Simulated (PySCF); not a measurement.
# C₂H₆BO₂−: NMR shifts and electronic excitations in gas and solvents

Aim: compute the NMR shifts and electronic excitations of C₂H₆BO₂− (`[BH2-]1OCCO1`), and see what a dielectric continuum does where one was used.

The runs use PySCF 2.14.0, with density-fitted response routines of our own; the level of theory stands in each step. All values are computed, except where a source is named. Atoms are numbered from 0 throughout.

## 1. The starting structure

11 atoms, charge -1, multiplicity 1; geometry from: GFN2-xTB.

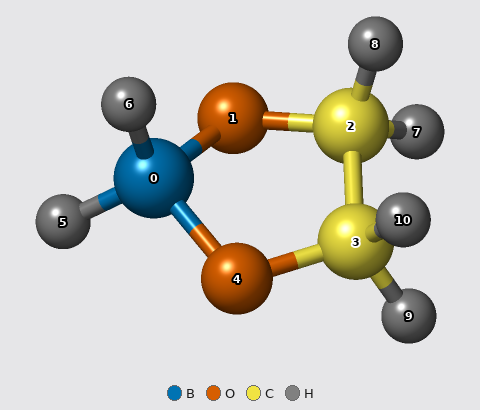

The starting geometry (boron blue, oxygen orange, carbon yellow, hydrogen grey), atoms numbered; sticks join atoms by distance.

## 2. Relaxing the molecule at PBE0-D3(BJ)/def2-SVP

The job: settings as JSON, then the geometry in Å.

```
{"job": {"xc": "PBE0", "basis": "def2-SVP", "d3": "d3bj", "grid": 1, "kind": "geom"}, "charge": -1, "multiplicity": 1}
B      1.339830    -0.189255     0.442407
O      0.606264     1.129163     0.345676
C     -0.550726     0.851380    -0.340138
C     -0.898724    -0.632758    -0.047007
O      0.203689    -1.197002     0.551191
H      2.031858    -0.216070     1.429304
H      1.990147    -0.398656    -0.588628
H     -1.357084     1.535738    -0.019022
H     -0.415383     0.983555    -1.436853
H     -1.777063    -0.706321     0.627077
H     -1.167383    -1.157103    -0.989971
```

On the command line:

```
OMP_NUM_THREADS=1 python probes_run.py task.json out
```

One launch serves the whole session: the jobs run in the order shown.

Standard output:

```text
step   0  E = -254.70957705  max force = 0.023998
step   1  E = -254.71124058  max force = 0.011959
step   2  E = -254.71182853  max force = 0.003519
step   3  E = -254.71190808  max force = 0.001106
step   4  E = -254.71193126  max force = 0.000677
step   5  E = -254.71194987  max force = 0.001043
step   6  E = -254.71198112  max force = 0.002019
step   7  E = -254.71201990  max force = 0.002527
step   8  E = -254.71204781  max force = 0.002077
step   9  E = -254.71206281  max force = 0.000952
step  10  E = -254.71206823  max force = 0.000195
optimisation converged
```

Wall time 35 s (1 thread, shared host).

Along the way:

```csv
step,energy from step 0 (eV),largest force component (eV/Å)
0,0.0000,1.2340
1,-0.0453,0.6150
2,-0.0613,0.1810
3,-0.0634,0.0569
4,-0.0641,0.0348
5,-0.0646,0.0536
6,-0.0654,0.1038
7,-0.0665,0.1299
8,-0.0672,0.1068
9,-0.0676,0.0490
10,-0.0678,0.0100
```

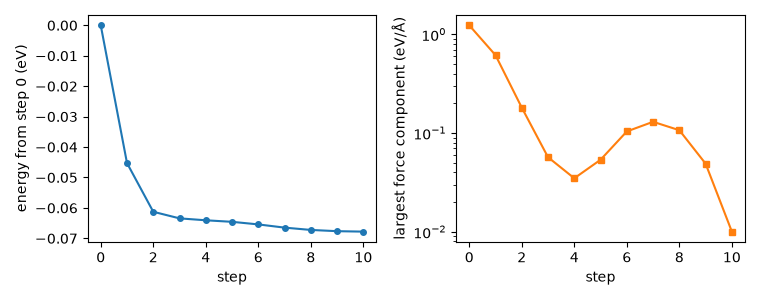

Energy and force, step by step.

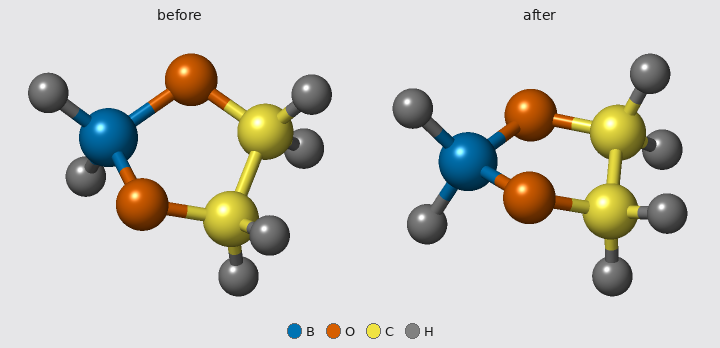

Before and after, at one scale.

Close pairs (by a distance rule), those that changed most:

```csv
bond,before (Å),after (Å),change (Å)
B0–H5,1.206,1.253,+0.047
B0–H6,1.237,1.267,+0.030
B0–O1,1.512,1.492,-0.020
B0–O4,1.523,1.505,-0.017
C2–C3,1.552,1.536,-0.017
C3–H9,1.110,1.122,+0.012
C2–H8,1.113,1.122,+0.009
C2–H7,1.105,1.112,+0.006
```

The next job starts from the end point, and lists it.

```csv
at the end point,value
point group (found at 0.08 Å tolerance),C1
"rotational constants (GHz, main isotopes)","7.752, 7.254, 4.196"
```

## 3. NMR shieldings: PBE0/pcSseg-1 in acetone

The job: settings as JSON, then the geometry in Å.

```
{"job": {"kind": "nmr", "xc": "PBE0", "basis": "pcSseg-1", "solvent": "acetone", "pop": true}, "charge": -1, "multiplicity": 1}
B      1.322701     0.190182     0.457701
O      0.169088     1.125734     0.594662
C     -0.790701     0.650392    -0.268183
C     -0.659113    -0.876852    -0.178801
O      0.679286    -1.106295     0.044320
H      1.922405     0.098576     1.553784
H      2.122460     0.570209    -0.447958
H     -1.805849     1.011616     0.004885
H     -0.608768     0.967029    -1.328862
H     -1.303846    -1.257908     0.655994
H     -1.026722    -1.378070    -1.104760
```

Level: GIAO PBE0/pcSseg-1 NMR shielding, non-relativistic, IEF-PCM acetone.

Standard output:

```text
coarse grid: 9152 points
cycle   1  E = -254.7646880875  dE =  5.088e-01  |g| = 8.664e-01  |ddm| = 2.765e+00
cycle   2  E = -254.6019758805  dE =  1.627e-01  |g| = 1.305e+00  |ddm| = 2.728e+00
cycle   3  E = -254.9142275959  dE = -3.123e-01  |g| = 6.660e-02  |ddm| = 1.768e+00
cycle   4  E = -254.9150157769  dE = -7.882e-04  |g| = 3.140e-02  |ddm| = 7.325e-02
cycle   5  E = -254.9152579427  dE = -2.422e-04  |g| = 7.823e-03  |ddm| = 3.711e-02
cycle   6  E = -254.9152694712  dE = -1.153e-05  |g| = 2.123e-03  |ddm| = 7.537e-03
cycle   7  E = -254.9152703338  dE = -8.626e-07  |g| = 5.157e-04  |ddm| = 2.060e-03
final grid: 88272 points
cycle   8  E = -254.9639507908  dE = -2.454e-05  |g| = 1.067e-02  |ddm| = 1.834e-02
cycle   9  E = -254.9639310852  dE =  1.971e-05  |g| = 1.510e-02  |ddm| = 1.547e-02
cycle  10  E = -254.9639706028  dE = -3.952e-05  |g| = 7.952e-04  |ddm| = 1.021e-02
cycle  11  E = -254.9639707414  dE = -1.386e-07  |g| = 1.559e-04  |ddm| = 1.102e-03
cycle  12  E = -254.9639707468  dE = -5.370e-09  |g| = 3.894e-05  |ddm| = 1.817e-04
cycle  13  E = -254.9639707472  dE = -3.396e-10  |g| = 1.121e-05  |ddm| = 4.094e-05
converged SCF energy = -254.9639707472

GIAO shielding tensors (ppm)
atom      isotropic    diamagn.    paramagn.     s11        s22        s33       span
  0 B       99.523     184.446     -84.923     85.321     97.770    115.479     30.158
  1 O      291.936     397.159    -105.223    235.675    277.479    362.655    126.980
  2 C      116.592     244.847    -128.256     85.619    106.720    157.436     71.817
  3 C      117.074     244.127    -127.053     91.646    105.807    153.769     62.124
  4 O      315.137     397.786     -82.649    241.820    301.036    402.555    160.735
  5 H       27.830      29.925      -2.095     25.464     26.848     31.180      5.716
  6 H       28.005      30.002      -1.997     24.993     27.146     31.876      6.883
  7 H       27.420      28.822      -1.402     23.985     25.630     32.645      8.659
  8 H       27.749      29.362      -1.612     22.913     26.515     33.820     10.907
  9 H       27.656      29.097      -1.441     22.690     25.775     34.503     11.814
 10 H       27.511      28.887      -1.376     24.236     25.772     32.526      8.290
```

It took 9.3 s on 1 thread, shared host.

Shifts follow as δ = σ(reference) − σ, with reference shieldings (ppm) from runs at the same level and on the same kind of geometry: 1H TMS 31.24, 13C TMS 185.4, 17O H2O 342.8, 11B BF3·OEt2 101.3. The references are single molecules in the same continuum, so shifts against H2O, NH3, PH3, H3PO4 or CFCl3 are not on the usual liquid scales and can be off by tens of ppm. Atoms listed in one row are averaged.

```csv
atoms,environment,σ (ppm),δ (ppm)
"C2, C3",sp3 CH2 bonded to O,116.8,68.6
"H7, H8, H9, H10",hydrogen on an sp3 CH2 bonded to O,27.58,3.66
"H5, H6","hydrogen on a boron bonded to 2 O, in a 5-membered ring",27.92,3.32
B0,"boron bonded to 2 O, 2 H, in a 5-membered ring",99.5,1.8
"O1, O4","oxygen bonded to C, B, in a 5-membered ring",303.5,39.2
```

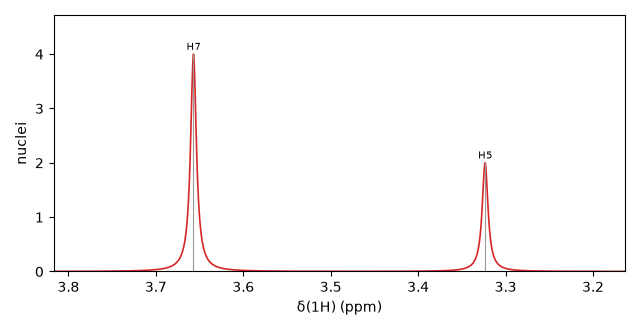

1H lines at the computed shifts, without couplings. Lines are broadened to a width of 0.01 ppm (Lorentzian).

Charges from the same density, by scheme (e):

```csv
atoms,Mulliken,IAO,Hirshfeld,ESP fit
B0,0.43,0.05,-0.04,0.57
"O1, O4",-0.62,-0.54,-0.29,-0.64
"C2, C3",0.02,-0.06,-0.03,0.25
```

Hirshfeld charges:

```csv
atom,value (e)
B0,-0.04
O1,-0.29
C2,-0.03
C3,-0.03
O4,-0.29
H5,-0.18
H6,-0.19
H7,0.03
H8,0.01
H9,0.01
H10,0.02
```

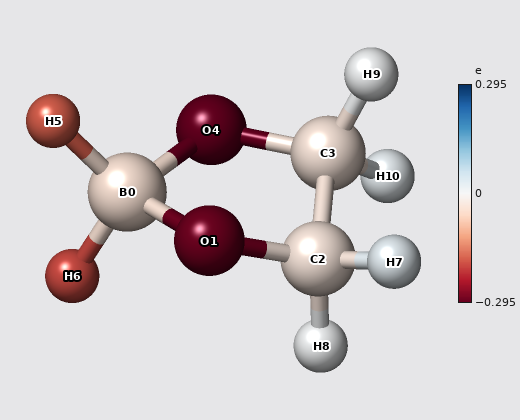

Hirshfeld charges, as colours on the atoms.

Mayer bond orders: B0–O1 0.88, O1–C2 0.98, C2–C3 1.02, C3–O4 0.98, O4–B0 0.86.

Ring of atoms B0, O1, C2, C3, O4: NICS(0) -7.7, NICS(1) -2.6, NICS(1)zz -6.7 ppm (means of both faces).

## 4. Nuclear shieldings: PBE0/pcSseg-1 in water

The job, as its differences from that of step 3:

```diff
@@ -1,2 +1,2 @@
-{"job": {"kind": "nmr", "xc": "PBE0", "basis": "pcSseg-1", "solvent": "acetone", "pop": true}, "charge": -1, "multiplicity": 1}
+{"job": {"kind": "nmr", "xc": "PBE0", "basis": "pcSseg-1", "solvent": "water", "pop": false}, "charge": -1, "multiplicity": 1}
 B      1.322701     0.190182     0.457701
```

With the program's defaults for keys left out, this is: GIAO PBE0/pcSseg-1 NMR shielding, non-relativistic, IEF-PCM water.

Standard output:

```text
coarse grid: 9152 points
cycle   1  E = -254.7693077438  dE =  5.042e-01  |g| = 8.652e-01  |ddm| = 2.765e+00
cycle   2  E = -254.6094921115  dE =  1.598e-01  |g| = 1.299e+00  |ddm| = 2.701e+00
cycle   3  E = -254.9180901974  dE = -3.086e-01  |g| = 6.639e-02  |ddm| = 1.745e+00
cycle   4  E = -254.9188816807  dE = -7.915e-04  |g| = 3.090e-02  |ddm| = 7.258e-02
cycle   5  E = -254.9191162653  dE = -2.346e-04  |g| = 7.757e-03  |ddm| = 3.678e-02
cycle   6  E = -254.9191276177  dE = -1.135e-05  |g| = 2.120e-03  |ddm| = 7.500e-03
cycle   7  E = -254.9191284792  dE = -8.615e-07  |g| = 5.122e-04  |ddm| = 2.059e-03
final grid: 88272 points
cycle   8  E = -254.9678058066  dE = -2.455e-05  |g| = 1.067e-02  |ddm| = 1.834e-02
cycle   9  E = -254.9677862000  dE =  1.961e-05  |g| = 1.509e-02  |ddm| = 1.546e-02
cycle  10  E = -254.9678256240  dE = -3.942e-05  |g| = 7.923e-04  |ddm| = 1.019e-02
cycle  11  E = -254.9678257612  dE = -1.373e-07  |g| = 1.553e-04  |ddm| = 1.091e-03
cycle  12  E = -254.9678257666  dE = -5.335e-09  |g| = 3.873e-05  |ddm| = 1.801e-04
cycle  13  E = -254.9678257669  dE = -3.391e-10  |g| = 1.109e-05  |ddm| = 4.074e-05
converged SCF energy = -254.9678257669

GIAO shielding tensors (ppm)
atom      isotropic    diamagn.    paramagn.     s11        s22        s33       span
  0 B       99.524     184.462     -84.938     85.232     97.825    115.514     30.283
  1 O      292.434     397.244    -104.810    236.432    277.872    362.998    126.566
  2 C      116.646     244.894    -128.248     85.639    106.835    157.463     71.824
  3 C      117.160     244.175    -127.015     91.691    105.927    153.861     62.170
  4 O      315.706     397.875     -82.169    242.438    301.719    402.961    160.523
  5 H       27.837      29.946      -2.108     25.468     26.854     31.190      5.722
  6 H       28.011      30.024      -2.013     24.993     27.153     31.887      6.894
  7 H       27.387      28.783      -1.396     23.943     25.589     32.630      8.686
  8 H       27.738      29.351      -1.613     22.896     26.502     33.817     10.921
  9 H       27.646      29.085      -1.438     22.674     25.768     34.497     11.822
 10 H       27.485      28.855      -1.370     24.201     25.738     32.515      8.314
```

Wall time 7.6 s (1 thread, shared host).

Key values: δ C2 68.6, B0 1.8, O1 39.1, H7 3.67, H5 3.31 ppm (means over like atoms).

(Continued in part 2 of 2.)
